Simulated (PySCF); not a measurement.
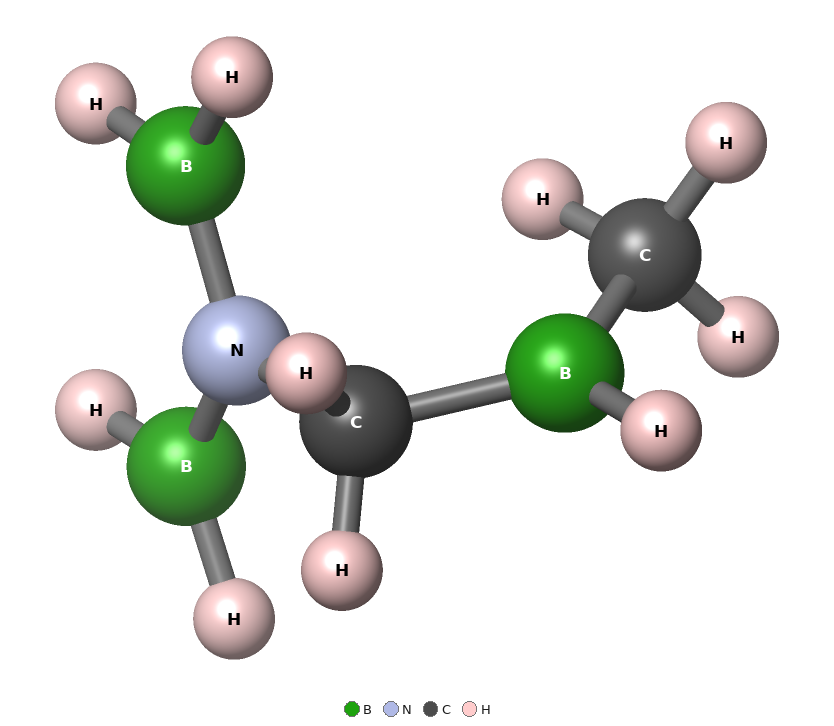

The geometry was computed by an optimisation with GFN2-xTB. No frequency run is at hand to confirm it as a minimum. Level of theory: ωB97X-D/def2-SVPD, gas phase (PySCF 2.14.0). Excitations: vertical, linear response.

Computed properties:

The species is C2H10B3N (`BN(B)CBC`).
- dipole moment: 1.32 D
- HOMO energy (Kohn–Sham orbital): −10.06 eV
- LUMO energy (Kohn–Sham orbital): 0.37 eV
- HOMO–LUMO gap: 10.43 eV
- mean static polarisability: 73.0 bohr³
- lowest vertical singlet excitation: 5.62 eV
- its oscillator strength: 0.032
- brightest of the 8 lowest singlets: 6.46 eV
- its oscillator strength: 0.10

The geometry is semi-empirical. Around B such bond lengths and angles can be off by a tenth of an ångström or more and by several degrees, and values that hang on the shape move with them.

The TDDFT wB97X-D/def2-SVPD run behind this (16 atoms in its input) took 27 s on one thread of Intel Xeon 6975P-C, with a peak memory of 0.82 GiB. The host was shared, so the time is rough.
